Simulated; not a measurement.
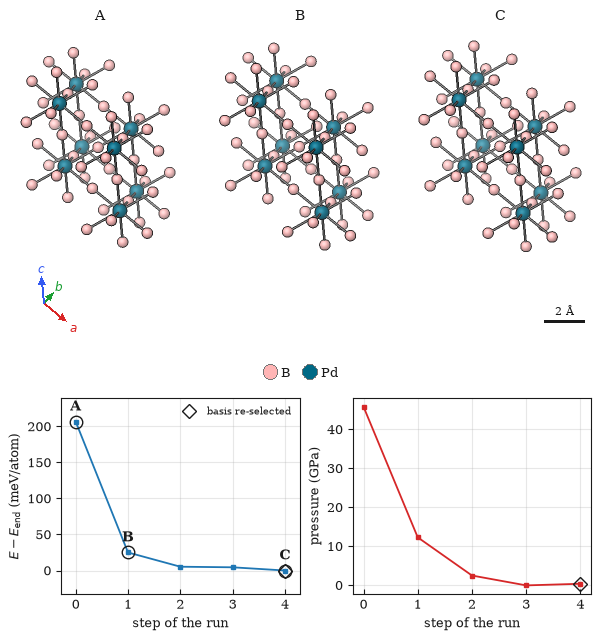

Frames of a relaxation of a crystal of B4Pd (a generated structure, set up in Im-3m) (coarse preliminary run), marked on the history of the run. Style: ball-and-stick. Shown: the cell of the calculation, slightly off an axis.

Computed with DFT PBE, scalar-relativistic, plane waves, PAW. (plane-wave cutoff 420 eV; k-point mesh 6 × 6 × 6; occupations gaussian; smearing width 0.1 eV; no spin polarisation; cell and atoms relaxed; force threshold 0.04 eV/Å; at most 70 steps)

Describe the path.

Answer. The atoms keep their places relative to the cell (all moves are under 0.005 Å). The volume changes by +18.5 %, with a = b = c 3.873 → 4.099 Å (+5.8 %). Near-neighbour distances that change, for instance: B–Pd 1.936 → 2.049 Å. The space group stays Im-3m (No. 229). After 3 accepted moves (4 points after the start) the energy has fallen by 207 meV per atom. All forces vanish by symmetry, so only the cell relaxes. Pressure: 45.82 GPa at the start and 0.36 GPa at the end. The SCF was repeated once at an unchanged geometry on a basis and grid sized afresh for the cell, which shifted the energy by 4.4 meV per atom at most. Cost: 3 s on 1 thread of Intel(R) Xeon(R) 6975P-C (Granite Rapids) (shared host), peak memory 0.38 GiB. Energy changes below include the shifts from bases selected anew. From step 0 to 1: volume +11.9 %, energy −182 meV per atom. From step 1 to 4: volume +5.9 %, energy −25.0 meV per atom.
